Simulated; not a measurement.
Run report: Ta, single-point calculation

Ta (R-3m, 1 atom in the cell), computed with DFT r2SCAN, scalar-relativistic, plane waves, PAW, no spin polarisation.

The structure was made by swapping elements on the sites of another compound; it need not be a known phase. It belongs to a series of runs on one base structure; here: alpha-mercury type (R-3m, No. 166). Figures and captions count atoms from 1; the log counts them from 0 in places.

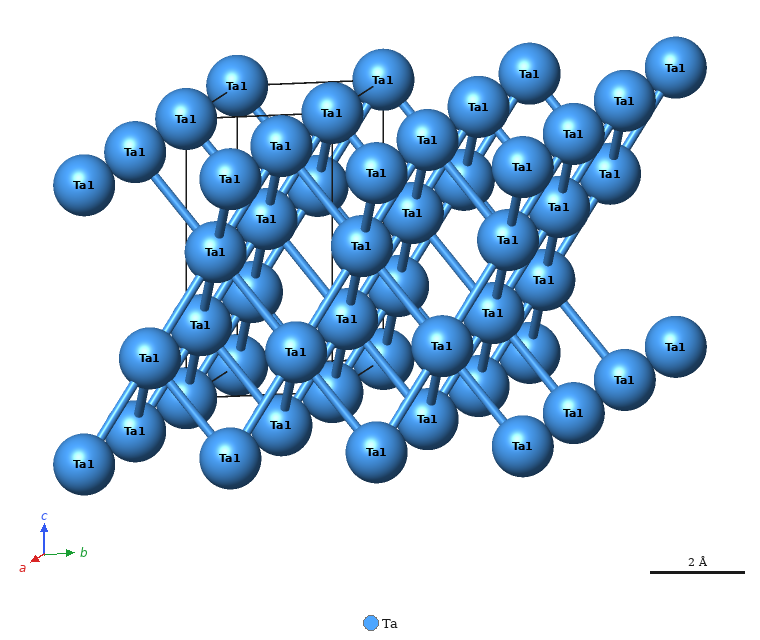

*The structure as given in the input (ball-and-stick view of the cell 3 times as large as that of the calculation, set on its symmetry axes, repeated 3 × 3 × 1, seen slightly off an axis; atoms are numbered from 1 in the order of the input).*

**Input**
```yaml
crystal:
  lattice:
    - [1.5842917394, 0.9146912623, 2.0458420893]
    - [-1.5842917394, 0.9146912623, 2.0458420893]
    - [0.0, -1.8293825244, 2.0458420893]
  atoms:
    - { symbol: Ta, position: [0.0, 0.0, 0.0] }
basis:
  ecutwfc: 500
kpoints:
  mp_grid: { grid: [9, 9, 9] }
hamiltonian:
  xc: r2scan
scf:
  occupations: { method: gaussian, width: 0.1 }
  lower_state_search: "off"
output:
  forces: true
  stress: true
  eigenvalues: true
```

Hardware: 1 thread of an Arm (aarch64) CPU, shared host.

**What the program printed**
```
Engine: dft, aarch64-unknown-linux-gnu
Pseudopotentials: kind: paw
Pseudopotential: Ta, paw, valence charge 13, recommended cutoff 500 eV (meta_gga), Ta.paw
Functional definition: r2SCAN
  parameter k0 = 0.174
  parameter k1 = 0.065
  parameter a1 = 4.9479
  exchange = r2scan_x(k0 = k0, k1 = k1, a1 = a1)
  correlation = r2scan_c
Crystal: 1 atoms, lattice volume = 17.788 Å³
Basis set: ecut = 500 eV, 433 PW (Γ), exchange–correlation on 96×96×96 points (64 copies of the dense FFT grid, shifted against one another)
Bands: 11, of which v1, the nominal top of the filled ones, is band 7 counted from 1 (6 counted from 0)
Symmetry: 12 space group operations
Space group: R-3m (ITA 166), of the structure as read, at distance tolerance 2.6e-5 Å
k-points: 85 of 729
Non-local potential: Ta, projectors of the file, l = 0: 3, l = 1: 2, l = 2: 2, l = 3: 1
PAW form: soft (Blöchl's): semilocal exchange-correlation on the pseudo side does not see the compensation charge
PAW frozen core: Ta, regenerated for the run's functional (the file was generated under x = pbe(κ = 0.804, μ = 0.2195149727645171), c = pbe(β = 0.06672455060314922))
PAW one-centre angular grid: Ta, 590 points (default); XC on 160 Gauss nodes
Initial density: superposition of atomic densities (neutral atoms: chi_scale 0, normalization atom), corrected by the library's trained network
Initial wavefunctions: pseudopotential atomic-orbital guess
Functional: x = r2scan, c = r2scan; τ floored in thin density (d = 2e-4 eV/Å³)
SCF iter   1: F=-9943.895389 eV  HF=-9943.877828 eV  |F-HF|=1.76e-2  |Δ(HF+E_count)|=         —  Δρ=1.33e-2  dr2=1.76e-2  dr2_τ=2.15e-2  ethr=1.77e-3  ⟨swp⟩=5.6  Hψ=5693  notcnv=0
preconditioner: auto → none  [metal: Δε(μ)=0.018 eV  Ē_g=8.795 eV  σ=0.100 eV  W_gap=0.10  n_scr=6 (ndim 8)  ℏωp=19.7 eV  f_vac=0.000  D(μ)=1.59/eV (n_scr^D=20)  sad-step TF]
SCF iter   2: F=-9943.899306 eV  HF=-9943.899423 eV  |F-HF|=1.17e-4  |Δ(HF+E_count)|=   2.16e-2  Δρ=8.32e-3  dr2=6.32e-3  dr2_τ=3.45e-4  ethr=1.36e-4  ⟨swp⟩=2.2  Hψ=1846  notcnv=0  defer=27
SCF iter   3: F=-9943.900414 eV  HF=-9943.900421 eV  |F-HF|=6.33e-6  |Δ(HF+E_count)|=   9.98e-4  Δρ=8.94e-4  dr2=1.19e-4  dr2_τ=2.45e-5  ethr=4.86e-5  ⟨swp⟩=2.2  Hψ=1119  notcnv=0  defer=27
SCF iter   4: F=-9943.900431 eV  HF=-9943.900425 eV  |F-HF|=5.74e-6  |Δ(HF+E_count)|=   4.46e-6  Δρ=4.20e-4  dr2=1.27e-5  dr2_τ=1.76e-6  ethr=9.18e-7  ⟨swp⟩=2.1  Hψ=1179  notcnv=0  defer=27
iter 5 did not close the SCF: its close was put off for the readings that it lacked (scf_convergence_deferred on its scf_iter line)
SCF iter   5: F=-9943.900432 eV  HF=-9943.900432 eV  |F-HF|=1.79e-8  |Δ(HF+E_count)|=   6.74e-6  Δρ=1.92e-5  dr2=3.20e-8  dr2_τ=3.03e-8  ethr=9.77e-8  ⟨swp⟩=2.4  Hψ=1495  notcnv=0  defer=27
SCF iter   6: F=-9943.900432 eV  HF=-9943.900432 eV  |F-HF|=1.35e-9  |Δ(HF+E_count)|=   2.30e-8  Δρ=4.90e-6  dr2=1.46e-9  dr2_τ=8.62e-10  ethr=2.46e-10  ⟨swp⟩=4.0  Hψ=3906  notcnv=0
SCF 1 converged in 6 iterations: F = -9943.900432 eV  dr2 = 1.46e-9
  greatest PAW one-centre occupation: 0.998 electrons in one spin orbital (limit 2), on the Ta atom at site 0 (counted from 0), in its partial waves of l = 0
```

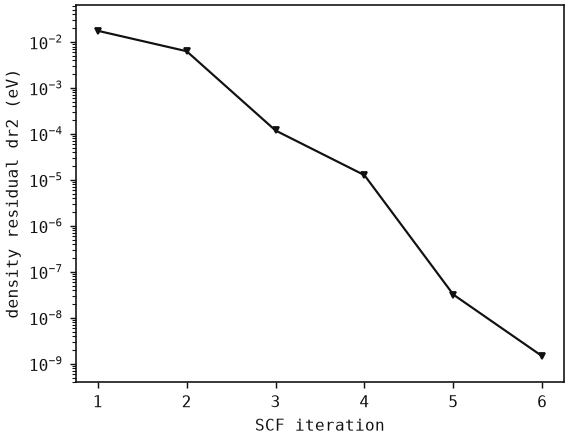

*Convergence of the self-consistent field: density residual dr2 against the SCF iteration.*

The residual falls at every step.

```
SCF converged after 6 iterations
Free energy (F): -9943.900432 eV
Harris-Foulkes:  -9943.900432 eV  (|F-HF|=1.35e-9)
Internal energy: -9943.892715 eV  (E = F + TS)
E sigma→0 (E₀):  -9943.896574 eV
Entropy (-TS):   -0.007717 eV (-7.717 meV/atom)
Fermi energy:    18.902324 eV
--- Per-component energies (eV) ---
  E_band       = -111.919771
  E_kinetic    = 369.049413
  E_local      = -557.555627  (includes V_loc(G=0)·N_el)
  E_nonlocal   = 16.209719
  E_hartree    = 196.470735
  E_xc         = -204.854271
  E_vxc        = -222.871026  (∫ρ·V_xc dr)
  E_paw        = -8423.482999  (= ΣΔE_a)
  E_vpaw       = -121.068971  (= ΣTr[D̂ρ^β])
  E_aug_tail   = 0.000091  (compensation charges beyond the density's cutoff)
  E_vtau       = 11.375254  (kinetic-family band-sum trace: ∫τ·v_τ [+ j·A + Jᵃ·Aᵃ] dr)
  E_ewald      = -1338.973496
  E_core_change = -0.756280  (= ΣΔE_core)
  E_smearing   = -0.007717  (= −TS)
  E_closure    = 0.000000  (closes the sum)
  Σ components = -9943.900432   (vs F -9943.900432, Δ=0.00e0)
--- Forces (eV/Å), atoms counted from 1 ---
  atom   1  Ta     0.00000000     0.00000000    -0.00000000
  max |Σ_I F_I| component: 2.05e-32 eV/Å
--- Stress (GPa, compression-positive) ---
        4.474109      -0.000000       0.000000
       -0.000000       4.474109       0.000000
       -0.000000       0.000000      22.144863
  P = ⅓ Tr σ = 10.3644 GPa (103.644 kbar)
--- Band table (eV; the first three rows and the last of 85) ---
  k-point 0: bands = ["-49.9908", "-15.3336", "-15.3336", "-14.9048", "10.4832", "17.7101", "17.7101", "23.0190", "24.0430", "24.0430", "32.0913"]
  k-point 1: bands = ["-49.9765", "-15.4674", "-15.3322", "-14.9613", "10.9696", "17.8026", "17.8069", "22.9331", "23.6980", "23.8728", "33.0476"]
  k-point 2: bands = ["-49.9402", "-15.8626", "-15.3282", "-15.0289", "12.1942", "17.9390", "17.9542", "23.0087", "23.2218", "23.7896", "33.0494"]
  k-point 84: bands = ["-49.7172", "-16.6861", "-15.8681", "-15.8266", "14.7805", "17.8586", "18.6343", "22.2422", "26.5782", "27.7612", "31.1233"]
```

**Results in brief**

```tsv
quantity	value
outcome	converged
space group (tolerance 0.01 Å)	R-3m (166)
electrons treated	13
free energy	−9943.9004 eV
Fermi energy	18.902 eV
gap on the k-point mesh	none (metallic)
pressure	10.36 GPa
largest force (length of the vector)	under 0.001 eV/Å
wall time	3.4 s
peak memory	0.33 GiB
```

**Remarks**

Spin–orbit coupling is left out, which matters for Ta.
